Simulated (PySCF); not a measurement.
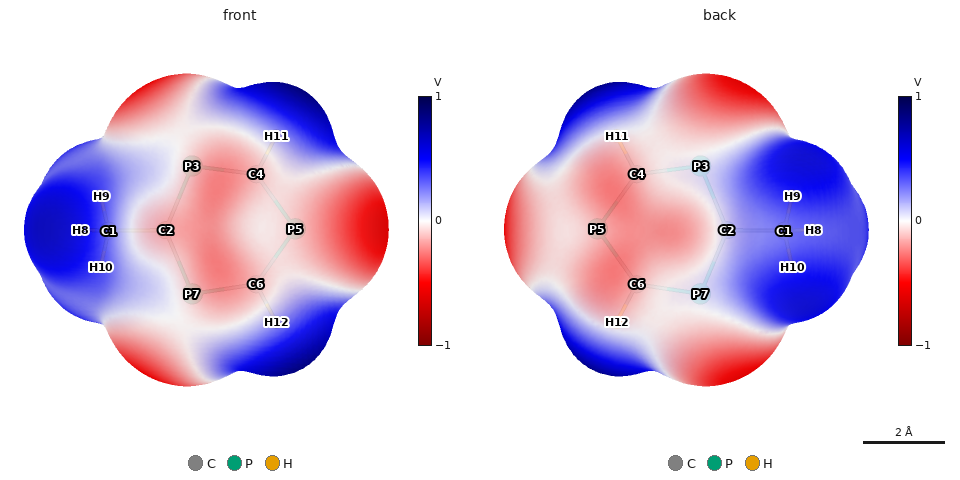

Figure. C$_{4}$H$_{5}$P$_{3}$ (SMILES Cc1pcpcp1). The molecular electrostatic potential painted on the density surface at 0.001 e/bohr³, seen from the front and from behind; red is negative and blue positive.

Geometry: GFN2-xTB.

The calculation used PBE0/def2-SVPD, SCF density, gas phase (PySCF 2.14.0).

```json
{"atom": "C", "x (Å)": "2.1504", "y (Å)": "-0.1097", "z (Å)": "0.5271"}
{"atom": "C", "x (Å)": "0.6794", "y (Å)": "-0.0349", "z (Å)": "0.1873"}
{"atom": "P", "x (Å)": "0.0771", "y (Å)": "1.5896", "z (Å)": "-0.0078"}
{"atom": "C", "x (Å)": "-1.5919", "y (Å)": "1.4521", "z (Å)": "-0.4352"}
{"atom": "P", "x (Å)": "-2.6855", "y (Å)": "0.1365", "z (Å)": "-0.6859"}
{"atom": "C", "x (Å)": "-1.7432", "y (Å)": "-1.2824", "z (Å)": "-0.3908"}
{"atom": "P", "x (Å)": "-0.1009", "y (Å)": "-1.5880", "z (Å)": "0.0531"}
{"atom": "H", "x (Å)": "2.7447", "y (Å)": "-0.1547", "z (Å)": "-0.3875"}
{"atom": "H", "x (Å)": "2.4696", "y (Å)": "0.7699", "z (Å)": "1.0852"}
{"atom": "H", "x (Å)": "2.3744", "y (Å)": "-1.0020", "z (Å)": "1.1107"}
{"atom": "H", "x (Å)": "-2.0588", "y (Å)": "2.4251", "z (Å)": "-0.5777"}
{"atom": "H", "x (Å)": "-2.3142", "y (Å)": "-2.2022", "z (Å)": "-0.5044"}
```

> Where is the surface potential most negative and most positive?

The most negative region (about −0.6 V) lies over P3, P5 and P7, the most positive (about +0.8 V) over H11 and H12.

Timing: the TDDFT PBE0/def2-SVPD run behind this (12 atoms in its input) took 85 s of wall time on one thread (processor not recorded).
